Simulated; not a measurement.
# AgOs: a trial structure relaxed, part 2 of 3

Aim: relax AgOs from this start, FeSi (B20) type (P2_13, No. 198), and see where it ends.

DFT PBE, scalar-relativistic, plane waves, PAW. Earlier steps stand in the parts before.

## (3) Rough relaxation on the coarse mesh

Input file input.yaml:

```yaml
crystal:
  lattice:
    - [4.9496595835, 0.0, 0.0]
    - [0.0, 4.9496595835, 0.0]
    - [0.0, 0.0, 4.9496595835]
  atoms:
    - { symbol: Ag, position: [0.134, 0.134, 0.134] }
    - { symbol: Ag, position: [0.366, 0.866, 0.634] }
    - { symbol: Ag, position: [0.634, 0.366, 0.866] }
    - { symbol: Ag, position: [0.866, 0.634, 0.366] }
    - { symbol: Os, position: [0.8445, 0.8445, 0.8445] }
    - { symbol: Os, position: [0.6555, 0.1555, 0.3445] }
    - { symbol: Os, position: [0.3445, 0.6555, 0.1555] }
    - { symbol: Os, position: [0.1555, 0.3445, 0.6555] }
basis:
  ecutwfc: 420
kpoints:
  mp_grid: { grid: [4, 4, 4] }
hamiltonian:
  xc: pbe
scf:
  occupations: { method: gaussian, width: 0.1 }
  lower_state_search: "off"
output:
  forces: true
  stress: true
  eigenvalues: true
relax:
  adjacent_minimum: "off"
  f_tol: 0.04
  max_steps: 70
  cell: { stress_tol: 0.4 }
```

Started as:

```console
$ dft run input.yaml --threads 1 --pin off --max-ram 2560MiB --backend cpu --events-out ev --progress --plain --runs-dir out
```

What it wrote:

```text
Warning: RAYON_NUM_THREADS=1 ignored (pool sized by the plan → 1); use --threads N
Engine: dft, aarch64-unknown-linux-gnu
Pseudopotentials: kind: paw
Pseudopotential: Ag, paw, valence charge 19, recommended cutoff 420 eV (normal), Ag.paw
Pseudopotential: Os, paw, valence charge 16, recommended cutoff 420 eV (normal), Os.paw
Functional definition: PBE
  parameter kappa = 0.804
  parameter beta = 0.06672455060314922
  exchange = pbe_x(kappa = kappa, mu = beta*pi^2/3)
  correlation = pbe_c(beta = beta)
Crystal: 8 atoms, lattice volume = 121.262 Å³
Basis set: ecut = 420 eV, 2373 PW (Γ), exchange–correlation on 72×72×72 points (8 copies of the dense FFT grid, shifted against one another)
Bands: 84, of which v1, the nominal top of the filled ones, is band 70 counted from 1 (69 counted from 0)
Symmetry: 12 space group operations
Space group: P213 (ITA 198), of the structure as read, at distance tolerance 4.9e-5 Å
k-points: 11 of 64 (time reversal used)
Non-local potential: Ag, projectors of the file, l = 0: 3, l = 1: 2, l = 2: 2, l = 3: 1
Non-local potential: Os, projectors of the file, l = 0: 3, l = 1: 2, l = 2: 2, l = 3: 1
PAW form: soft (Blöchl's): semilocal exchange-correlation on the pseudo side does not see the compensation charge
PAW one-centre angular grid: Ag, 590 points (default); XC on 64 Gauss nodes
PAW one-centre angular grid: Os, 590 points (default); XC on 64 Gauss nodes
Initial density: superposition of atomic densities (neutral atoms: chi_scale 0, normalization atom), corrected by the library's trained network
Initial wavefunctions: pseudopotential atomic-orbital guess
Functional: x = pbe(κ = 0.804, μ = 0.2195149727645171), c = pbe(β = 0.06672455060314922)
SCF iter   1: F=—  HF=-75888.584123 eV  |F-HF|=—  |Δ(HF+E_count)|=         —  Δρ=9.43e-3  dr2=3.65e-2  ethr=1.77e-3  ⟨swp⟩=5.5  Hψ=2794  notcnv=0  defer=17
preconditioner: auto → Kerker (q_TF=auto, 2.794 Å⁻¹)  [metal: Δε(μ)=0.076 eV  Ē_g=7.928 eV  σ=0.100 eV  W_gap=0.40  n_scr=32 (ndim 8)  ℏωp=29.4 eV  f_vac=0.000  D(μ)=10.33/eV (n_scr^D=122)]
SCF iter   2: F=—  HF=-75888.585144 eV  |F-HF|=—  |Δ(HF+E_count)|=   1.02e-3  Δρ=4.78e-3  dr2=8.73e-3  ethr=2.61e-5  ⟨swp⟩=2.3  Hψ=1363  notcnv=0  defer=19
SCF iter   3: F=—  HF=-75888.586024 eV  |F-HF|=—  |Δ(HF+E_count)|=   8.80e-4  Δρ=7.78e-4  dr2=3.43e-4  ethr=6.24e-6  ⟨swp⟩=2.1  Hψ=1418  notcnv=0  defer=19
SCF iter   4: F=—  HF=-75888.586103 eV  |F-HF|=—  |Δ(HF+E_count)|=   7.86e-5  Δρ=1.24e-4  dr2=1.80e-5  ethr=2.45e-7  ⟨swp⟩=2.4  Hψ=1280  notcnv=0  defer=19
SCF iter   5: F=—  HF=-75888.586108 eV  |F-HF|=—  |Δ(HF+E_count)|=   4.91e-6  Δρ=3.11e-5  dr2=1.18e-6  ethr=1.28e-8  ⟨swp⟩=2.4  Hψ=1250  notcnv=0  defer=19
SCF iter   6: F=-75888.586107 eV  HF=-75888.586107 eV  |F-HF|=2.64e-8  |Δ(HF+E_count)|=   1.27e-7  Δρ=8.64e-6  dr2=6.99e-8  ethr=7.14e-11  ⟨swp⟩=9.1  Hψ=3490  notcnv=0
SCF 1 converged in 6 iterations: F = -75888.586107 eV  dr2 = 6.99e-8
relax step   1: F+E_penalty+E_count = -75888.58610745 eV  Δ(F+E_penalty+E_count) = +0.000e0 eV  max|allowed force component| = 1.605e0 eV/Å  Δτ_max = 0.0000 Å  P = +18.430 GPa  Ω = 121.262 Å³  (6 SCF iters, dr2 threshold 1.00e-7 eV, accepted)
Crystal: 8 atoms, lattice volume = 134.156 Å³
Basis set: ecut = 420 eV, 2601 PW (Γ), exchange–correlation on 72×72×72 points (8 copies of the dense FFT grid, shifted against one another)
Initial density: handed on by an earlier stage of this run
Initial wavefunctions: those handed on with the density
iter 1 solved again at ethr=6.08e-4 eV; its pass at ethr=3.10e-3 eV (dr2=8.52e-1 eV) is discarded
SCF iter   1: F=—  HF=-75889.987001 eV  |F-HF|=—  |Δ(HF+E_count)|=         —  Δρ=2.41e-2  dr2=8.57e-1  ethr=6.08e-4  ⟨swp⟩=1.8  Hψ=3772  notcnv=0
preconditioner: auto → Kerker (q_TF=auto, 2.748 Å⁻¹)  [metal: Δε(μ)=0.067 eV  Ē_g=7.268 eV  σ=0.100 eV  W_gap=0.36  n_scr=56 (ndim 8)  ℏωp=27.9 eV  f_vac=0.000  D(μ)=9.36/eV (n_scr^D=92)]
SCF iter   2: F=—  HF=-75889.878940 eV  |F-HF|=—  |Δ(HF+E_count)|=   1.08e-1  Δρ=1.24e-2  dr2=2.25e-1  ethr=6.08e-4  ⟨swp⟩=2.0  Hψ=992  notcnv=0
SCF iter   3: F=—  HF=-75889.844932 eV  |F-HF|=—  |Δ(HF+E_count)|=   3.40e-2  Δρ=2.60e-3  dr2=9.79e-3  ethr=1.61e-4  ⟨swp⟩=2.4  Hψ=1351  notcnv=0
SCF iter   4: F=—  HF=-75889.843626 eV  |F-HF|=—  |Δ(HF+E_count)|=   1.31e-3  Δρ=5.81e-4  dr2=4.17e-4  ethr=6.99e-6  ⟨swp⟩=2.1  Hψ=1469  notcnv=0
SCF iter   5: F=—  HF=-75889.843538 eV  |F-HF|=—  |Δ(HF+E_count)|=   8.83e-5  Δρ=1.50e-4  dr2=3.51e-5  ethr=2.98e-7  ⟨swp⟩=2.3  Hψ=1384  notcnv=0
SCF iter   6: F=—  HF=-75889.843534 eV  |F-HF|=—  |Δ(HF+E_count)|=   4.31e-6  Δρ=3.26e-5  dr2=1.56e-6  ethr=2.51e-8  ⟨swp⟩=2.1  Hψ=1255  notcnv=0
SCF iter   7: F=-75889.843534 eV  HF=-75889.843534 eV  |F-HF|=1.46e-8  |Δ(HF+E_count)|=   2.02e-8  Δρ=1.13e-5  dr2=1.28e-7  ethr=5.71e-10  ⟨swp⟩=7.4  Hψ=3179  notcnv=0
SCF 2 converged in 7 iterations: F = -75889.843534 eV  dr2 = 1.28e-7
relax step   2: F+E_penalty+E_count = -75889.84353380 eV  Δ(F+E_penalty+E_count) = -1.257e0 eV  max|allowed force component| = 2.470e-1 eV/Å  Δτ_max = 0.1953 Å  P = -6.471 GPa  Ω = 134.156 Å³  energy of the carried Pulay correction = -6.480e-3 eV  (7 SCF iters, dr2 threshold 8.00e-7 eV, accepted)
Crystal: 8 atoms, lattice volume = 130.715 Å³
Basis set: ecut = 420 eV, 2517 PW (Γ), exchange–correlation on 72×72×72 points (8 copies of the dense FFT grid, shifted against one another)
iter 1 solved again at ethr=2.61e-5 eV; its pass at ethr=3.10e-3 eV (dr2=3.65e-2 eV) is discarded
SCF iter   1: F=—  HF=-75889.991088 eV  |F-HF|=—  |Δ(HF+E_count)|=         —  Δρ=4.72e-3  dr2=3.44e-2  ethr=2.61e-5  ⟨swp⟩=1.6  Hψ=3727  notcnv=0
preconditioner: auto → Kerker (q_TF=auto, 2.760 Å⁻¹)  [metal: Δε(μ)=0.051 eV  Ē_g=7.271 eV  σ=0.100 eV  W_gap=0.27  n_scr=32 (ndim 8)  ℏωp=28.3 eV  f_vac=0.000  D(μ)=9.67/eV (n_scr^D=92)]
SCF iter   2: F=—  HF=-75889.986042 eV  |F-HF|=—  |Δ(HF+E_count)|=   5.05e-3  Δρ=2.29e-3  dr2=8.33e-3  ethr=2.46e-5  ⟨swp⟩=1.1  Hψ=925  notcnv=0
SCF iter   3: F=—  HF=-75889.984398 eV  |F-HF|=—  |Δ(HF+E_count)|=   1.64e-3  Δρ=5.33e-4  dr2=4.98e-4  ethr=5.95e-6  ⟨swp⟩=1.1  Hψ=925  notcnv=0
SCF iter   4: F=—  HF=-75889.984253 eV  |F-HF|=—  |Δ(HF+E_count)|=   1.45e-4  Δρ=1.25e-4  dr2=1.50e-5  ethr=3.56e-7  ⟨swp⟩=2.3  Hψ=1342  notcnv=0
SCF iter   5: F=—  HF=-75889.984250 eV  |F-HF|=—  |Δ(HF+E_count)|=   2.75e-6  Δρ=2.80e-5  dr2=1.25e-6  ethr=1.07e-8  ⟨swp⟩=2.0  Hψ=1330  notcnv=0
SCF iter   6: F=-75889.984250 eV  HF=-75889.984250 eV  |F-HF|=2.27e-8  |Δ(HF+E_count)|=   1.23e-7  Δρ=6.65e-6  dr2=6.75e-8  ethr=5.71e-10  ⟨swp⟩=4.7  Hψ=2691  notcnv=0
SCF 3 converged in 6 iterations: F = -75889.984250 eV  dr2 = 6.75e-8
relax step   3: F+E_penalty+E_count = -75889.98425014 eV  Δ(F+E_penalty+E_count) = -1.407e-1 eV  max|allowed force component| = 2.553e-2 eV/Å  Δτ_max = 0.0290 Å  P = -2.316 GPa  Ω = 130.715 Å³  energy of the carried Pulay correction = -4.815e-3 eV  (6 SCF iters, dr2 threshold 8.00e-7 eV, accepted)
Crystal: 8 atoms, lattice volume = 129.040 Å³
iter 1 solved again at ethr=6.35e-6 eV; its pass at ethr=3.10e-3 eV (dr2=8.89e-3 eV) is discarded
SCF iter   1: F=—  HF=-75889.999033 eV  |F-HF|=—  |Δ(HF+E_count)|=         —  Δρ=2.03e-3  dr2=8.68e-3  ethr=6.35e-6  ⟨swp⟩=1.0  Hψ=3587  notcnv=0
preconditioner: auto → Kerker (q_TF=auto, 2.766 Å⁻¹)  [metal: Δε(μ)=0.052 eV  Ē_g=7.385 eV  σ=0.100 eV  W_gap=0.27  n_scr=32 (ndim 8)  ℏωp=28.5 eV  f_vac=0.000  D(μ)=9.48/eV (n_scr^D=92)]
SCF iter   2: F=—  HF=-75889.997745 eV  |F-HF|=—  |Δ(HF+E_count)|=   1.29e-3  Δρ=9.11e-4  dr2=2.09e-3  ethr=6.20e-6  ⟨swp⟩=1.0  Hψ=924  notcnv=0
SCF iter   3: F=—  HF=-75889.997307 eV  |F-HF|=—  |Δ(HF+E_count)|=   4.38e-4  Δρ=2.54e-4  dr2=1.44e-4  ethr=1.49e-6  ⟨swp⟩=1.1  Hψ=925  notcnv=0
SCF iter   4: F=—  HF=-75889.997201 eV  |F-HF|=—  |Δ(HF+E_count)|=   1.06e-4  Δρ=5.83e-5  dr2=3.68e-6  ethr=1.03e-7  ⟨swp⟩=2.1  Hψ=1292  notcnv=0
iter 5 did not close the SCF: its close was put off for the readings that it lacked (scf_convergence_deferred on its scf_iter line)
SCF iter   5: F=-75889.997200 eV  HF=-75889.997200 eV  |F-HF|=1.96e-7  |Δ(HF+E_count)|=   7.80e-7  Δρ=1.34e-5  dr2=3.11e-7  ethr=2.63e-9  ⟨swp⟩=2.0  Hψ=1336  notcnv=0
SCF iter   6: F=-75889.997200 eV  HF=-75889.997200 eV  |F-HF|=3.58e-9  |Δ(HF+E_count)|=   3.88e-8  Δρ=2.82e-6  dr2=1.13e-8  ethr=2.22e-10  ⟨swp⟩=1.9  Hψ=2567  notcnv=0
SCF 4 converged in 6 iterations: F = -75889.997200 eV  dr2 = 1.13e-8
relax step   4: F+E_penalty+E_count = -75889.99720013 eV  Δ(F+E_penalty+E_count) = -1.295e-2 eV  max|allowed force component| = 1.062e-2 eV/Å  Δτ_max = 0.0035 Å  P = +0.155 GPa  Ω = 129.040 Å³  energy of the carried Pulay correction = -3.989e-3 eV  (6 SCF iters, dr2 threshold 8.00e-7 eV, accepted)
Initial wavefunctions: pseudopotential atomic-orbital guess (no wavefunctions were taken with the density)
iter 1 solved again at ethr=4.12e-8 eV; its pass at ethr=3.10e-3 eV (dr2=5.77e-5 eV) is discarded
SCF iter   1: F=—  HF=-75890.000032 eV  |F-HF|=—  |Δ(HF+E_count)|=         —  Δρ=4.15e-4  dr2=1.07e-5  ethr=4.12e-8  ⟨swp⟩=3.0  Hψ=5164  notcnv=0
preconditioner: auto → Kerker (q_TF=auto, 2.766 Å⁻¹)  [metal: Δε(μ)=0.049 eV  Ē_g=7.400 eV  σ=0.100 eV  W_gap=0.26  n_scr=32 (ndim 8)  ℏωp=28.5 eV  f_vac=0.000  D(μ)=9.45/eV (n_scr^D=92)]
SCF iter   2: F=—  HF=-75890.000304 eV  |F-HF|=—  |Δ(HF+E_count)|=   2.72e-4  Δρ=2.11e-4  dr2=2.71e-6  ethr=7.66e-9  ⟨swp⟩=2.0  Hψ=1609  notcnv=0
SCF iter   3: F=—  HF=-75890.000433 eV  |F-HF|=—  |Δ(HF+E_count)|=   1.28e-4  Δρ=1.92e-5  dr2=4.31e-8  ethr=1.94e-9  ⟨swp⟩=2.0  Hψ=1681  notcnv=0
iter 4 did not close the SCF: its close was put off for the readings that it lacked (scf_convergence_deferred on its scf_iter line)
SCF iter   4: F=-75890.000434 eV  HF=-75890.000434 eV  |F-HF|=8.03e-9  |Δ(HF+E_count)|=   8.42e-7  Δρ=1.95e-6  dr2=1.24e-9  ethr=3.08e-11  ⟨swp⟩=2.3  Hψ=1377  notcnv=0
iter 5 did not close the SCF: its close was put off for the readings that it lacked (scf_convergence_deferred on its scf_iter line)
SCF iter   5: F=-75890.000434 eV  HF=-75890.000434 eV  |F-HF|=4.37e-11  |Δ(HF+E_count)|=   8.64e-9  Δρ=1.57e-7  dr2=2.72e-11  ethr=1.00e-12  ⟨swp⟩=2.2  Hψ=1569  notcnv=0
SCF iter   6: F=-75890.000434 eV  HF=-75890.000434 eV  |F-HF|=1.46e-11  |Δ(HF+E_count)|=  1.46e-11  Δρ=3.31e-8  dr2=1.13e-12  ethr=1.00e-12  ⟨swp⟩=1.2  Hψ=1920  notcnv=0
SCF 5 converged in 6 iterations: F = -75890.000434 eV  dr2 = 1.13e-12
relax step   5: F+E_penalty+E_count = -75890.00043354 eV  Δ(F+E_penalty+E_count) = -3.233e-3 eV  max|allowed force component| = 1.060e-2 eV/Å  Δτ_max = 0.0000 Å  P = +0.126 GPa  Ω = 129.040 Å³  stress off target by 1.26e-1 GPa  SCF on the basis re-selected at this cell (its energy is not comparable with the rows above)  (6 SCF iters)
basis re-selected at this cell: Δ(F+E_penalty+E_count) = -3.233e-3 eV, ΔP = -0.030 GPa vs the last step (what re-selecting the basis moved, of the pressure what is left beyond the Pulay correction that the steps carried, after the strain that the cell walked since its last selection, with what the two solves' SCF thresholds leave and, on support functions, any second-order correction that the steps lacked; it is no measure of the basis error at this ecutwfc). This SCF's stress stands 1.26e-1 GPa from its target on what of the cell is left free (relax.cell.stress_tol is 4.00e-1 GPa) and its largest allowed force component is 1.06e-2 eV/Å (relax.f_tol is 4.00e-2 eV/Å): within both
SCF converged after 6 iterations
Free energy (F): -75890.000434 eV
Harris-Foulkes:  -75890.000434 eV  (|F-HF|=1.46e-11)
Internal energy: -75889.953206 eV  (E = F + TS)
E sigma→0 (E₀):  -75889.976820 eV
Entropy (-TS):   -0.047228 eV (-5.903 meV/atom)
Fermi energy:    20.158821 eV
--- Per-component energies (eV) ---
  E_band       = -1335.821116
  E_kinetic    = 4356.081536
  E_local      = -12422.153158  (includes V_loc(G=0)·N_el)
  E_nonlocal   = 301.385872
  E_hartree    = 5484.577608
  E_xc         = -1803.803611
  E_vxc        = -2072.492058  (∫ρ·V_xc dr)
  E_paw        = -51645.143658  (= ΣΔE_a)
  E_vpaw       = -2467.799376  (= ΣTr[D̂ρ^β])
  E_aug_tail   = 0.000926  (compensation charges beyond the density's cutoff)
  E_ewald      = -20160.898721
  E_smearing   = -0.047228  (= −TS)
  E_closure    = -0.000000  (closes the sum)
  Σ components = -75890.000434   (vs F -75890.000434, Δ=0.00e0)
--- Forces (eV/Å), atoms counted from 1 ---
  atom   1  Ag    -0.01060043    -0.01060043    -0.01060043
  atom   2  Ag     0.01060043     0.01060043    -0.01060043
  atom   3  Ag    -0.01060043     0.01060043     0.01060043
  atom   4  Ag     0.01060043    -0.01060043     0.01060043
  atom   5  Os    -0.00776984    -0.00776984    -0.00776984
  atom   6  Os     0.00776984     0.00776984    -0.00776984
  atom   7  Os    -0.00776984     0.00776984     0.00776984
  atom   8  Os     0.00776984    -0.00776984     0.00776984
  max |Σ_I F_I| component: 3.73e-17 eV/Å
--- Stress (GPa, compression-positive) ---
        0.125746      -0.000000      -0.000000
       -0.000000       0.125746       0.000000
       -0.000000       0.000000       0.125746
  P = ⅓ Tr σ = 0.1257 GPa (1.257 kbar)
--- Band table (eV; the first three rows and the last of 11) ---
  k-point 0: bands = ["-72.3304", "-72.3267", "-72.3267", "-72.3267", "-65.7577", "-65.7489", "-65.7489", "-65.7489", "-35.8818", "-35.8818", "-35.8818", "-35.8616", "-35.7583", "-35.7583", "-35.7583", "-35.7406", "-35.7406", "-35.7335", "-35.7335", "-35.7335", "-25.2274", "-25.2274", "-25.2274", "-25.1954", "-25.1954", "-25.1954", "-25.1586", "-25.1586", "-25.1149", "-25.1149", "-25.1149", "-25.1137", "11.2665", "13.7845", "13.7845", "13.7845", "14.2560", "14.2560", "14.2560", "14.5470", "14.5470", "14.5470", "14.8761", "14.9480", "14.9480", "15.0021", "15.0021", "15.0021", "15.4352", "15.4352", "15.4352", "15.7146", "15.7146", "16.4171", "16.4171", "16.4171", "17.5109", "17.6532", "17.6532", "17.6532", "18.0165", "18.0165", "18.0165", "18.7449", "18.7449", "18.7449", "18.7991", "18.7991", "19.9917", "19.9917", "19.9917", "20.7026", "20.7026", "21.9741", "21.9741", "21.9741", "23.3237", "23.3237", "23.3237", "28.0197", "28.0197", "28.0197", "28.6402", "28.6402"]
  k-point 1: bands = ["-72.3299", "-72.3276", "-72.3265", "-72.3262", "-65.7567", "-65.7513", "-65.7486", "-65.7478", "-35.8839", "-35.8825", "-35.8767", "-35.8639", "-35.7629", "-35.7608", "-35.7503", "-35.7402", "-35.7378", "-35.7356", "-35.7353", "-35.7328", "-25.2449", "-25.2352", "-25.2131", "-25.2031", "-25.1985", "-25.1688", "-25.1545", "-25.1503", "-25.1270", "-25.1181", "-25.1179", "-25.1158", "11.7296", "13.5475", "13.6937", "13.8953", "14.0848", "14.1771", "14.2382", "14.4701", "14.5290", "14.5437", "14.5977", "14.7620", "14.9199", "14.9402", "15.1007", "15.1050", "15.2437", "15.5311", "15.5857", "15.6175", "15.6864", "16.2494", "16.4202", "16.9090", "17.0837", "17.7209", "17.7933", "17.8286", "18.0709", "18.2599", "18.3174", "18.3407", "18.6004", "18.6666", "19.2800", "19.4109", "19.6073", "19.9877", "20.4346", "20.5137", "20.8184", "20.8518", "21.7697", "22.1323", "23.1041", "23.1968", "25.2696", "26.2411", "26.3889", "26.7018", "27.0924", "28.4091"]
  k-point 2: bands = ["-72.3289", "-72.3289", "-72.3263", "-72.3263", "-65.7543", "-65.7543", "-65.7479", "-65.7479", "-35.8836", "-35.8836", "-35.8698", "-35.8698", "-35.7635", "-35.7635", "-35.7418", "-35.7418", "-35.7379", "-35.7379", "-35.7341", "-35.7341", "-25.2465", "-25.2465", "-25.2128", "-25.2128", "-25.1697", "-25.1697", "-25.1463", "-25.1463", "-25.1267", "-25.1267", "-25.1233", "-25.1233", "12.8702", "12.8702", "13.5621", "13.5621", "14.1523", "14.1523", "14.1681", "14.1681", "14.5931", "14.5931", "14.7341", "14.7341", "14.8356", "14.8356", "15.0334", "15.0334", "15.3886", "15.3886", "15.5522", "15.5522", "15.8713", "15.8713", "16.4509", "16.4509", "17.6620", "17.6620", "17.9153", "17.9153", "18.2246", "18.2246", "18.3618", "18.3618", "19.1330", "19.1330", "19.3278", "19.3278", "20.0263", "20.0263", "20.3815", "20.3815", "20.8166", "20.8166", "21.4498", "21.4498", "23.4365", "23.4365", "24.5247", "24.5247", "26.2064", "26.2064", "28.6287", "28.6287"]
  k-point 10: bands = ["-72.3276", "-72.3276", "-72.3276", "-72.3276", "-65.7512", "-65.7512", "-65.7512", "-65.7512", "-35.8764", "-35.8764", "-35.8764", "-35.8764", "-35.7556", "-35.7556", "-35.7556", "-35.7556", "-35.7321", "-35.7321", "-35.7321", "-35.7321", "-25.2386", "-25.2386", "-25.2386", "-25.2386", "-25.1466", "-25.1466", "-25.1466", "-25.1466", "-25.1304", "-25.1304", "-25.1304", "-25.1304", "13.8360", "13.8360", "13.8360", "13.8360", "13.9902", "13.9902", "13.9902", "13.9902", "14.3110", "14.3110", "14.3110", "14.3110", "15.0776", "15.0776", "15.0776", "15.0776", "15.2988", "15.2988", "15.2988", "15.2988", "16.1837", "16.1837", "16.1837", "16.1837", "17.6795", "17.6795", "17.6795", "17.6795", "18.8775", "18.8775", "18.8775", "18.8775", "18.8890", "18.8890", "18.8890", "18.8890", "20.3840", "20.3840", "20.3840", "20.3840", "20.8862", "20.8862", "20.8862", "20.8862", "21.8938", "21.8938", "21.8938", "21.8938", "30.7924", "30.7924", "30.7924", "30.7924"]
--- Relaxed structure (4 steps of the walk, 4 accepted, 1 SCFs on fresh bases) ---
  F+E_penalty+E_count = -75890.00043354 eV   max|allowed force component| = 1.060e-2 eV/Å   (the final SCF, on the basis selected at the relaxed cell)
  cell:  # Å, volume = 129.0405 Å³
    - [5.053302710713235, 7.703719777548943e-34, -7.703719777548943e-34]
    - [2.5679065925163143e-34, 5.053302710713235, 5.135813185032629e-34]
    - [-5.135813185032629e-34, 5.135813185032629e-34, 5.053302710713235]
  atoms:
    - { symbol: Ag, position: [0.15317109334837162, 0.15317109334837162, 0.15317109334837162] }
    - { symbol: Ag, position: [0.34682890665162835, 0.8468289066516284, 0.6531710933483715] }
    - { symbol: Ag, position: [0.6531710933483715, 0.34682890665162835, 0.8468289066516284] }
    - { symbol: Ag, position: [0.8468289066516284, 0.6531710933483715, 0.34682890665162835] }
    - { symbol: Os, position: [0.8527575579622443, 0.8527575579622443, 0.8527575579622443] }
    - { symbol: Os, position: [0.6472424420377556, 0.14724244203775563, 0.3527575579622443] }
    - { symbol: Os, position: [0.3527575579622443, 0.6472424420377556, 0.14724244203775563] }
    - { symbol: Os, position: [0.1472424420377556, 0.3527575579622443, 0.6472424420377556] }
```

It took 59 s on 1 thread of Arm Neoverse V1, shared host; peak memory 0.41 GiB.

Step by step:

```csv
step,energy from step 1 (eV/cell),largest force component (eV/Å),pressure (GPa),volume (Å³)
1,0.0000,1.6054,18.43,121.26
2,-1.2574,0.2470,-6.47,134.16
3,-1.3981,0.0255,-2.32,130.71
4,-1.4111,0.0106,0.16,129.04
5,-1.4143,0.0106,0.13,129.04
```

Step 1 is the start. Step 5 repeats the geometry before it on a plane-wave basis chosen anew for that cell, so its energy need not be comparable with the rows above.

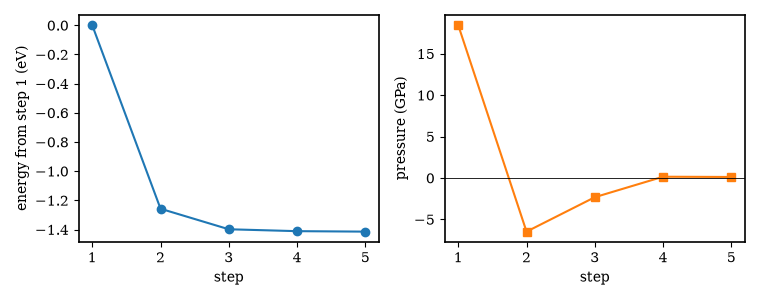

Energy and pressure along the relaxation.

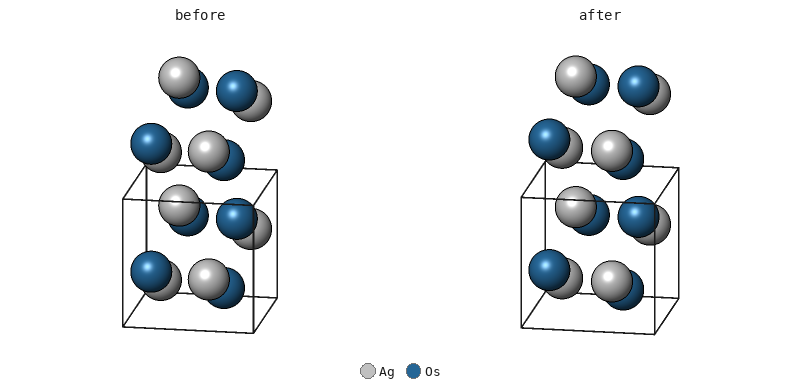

Before and after, at one scale.

|  | before | after | change |
| --- | --- | --- | --- |
| a (Å) | 4.950 | 5.053 | +2.1 % |
| b (Å) | 4.950 | 5.053 | +2.1 % |
| c (Å) | 4.950 | 5.053 | +2.1 % |
| volume (Å³/atom) | 15.16 | 16.13 | +6.4 % |
| shortest distance (Å) | 2.482 | 2.629 | +5.9 % |
| space group (0.01 Å) | P2_13 | P2_13 | same |

Forces and stress were held to the start's 12 operations: a distortion of lower symmetry was not tested.

[end of part 2 of 3]
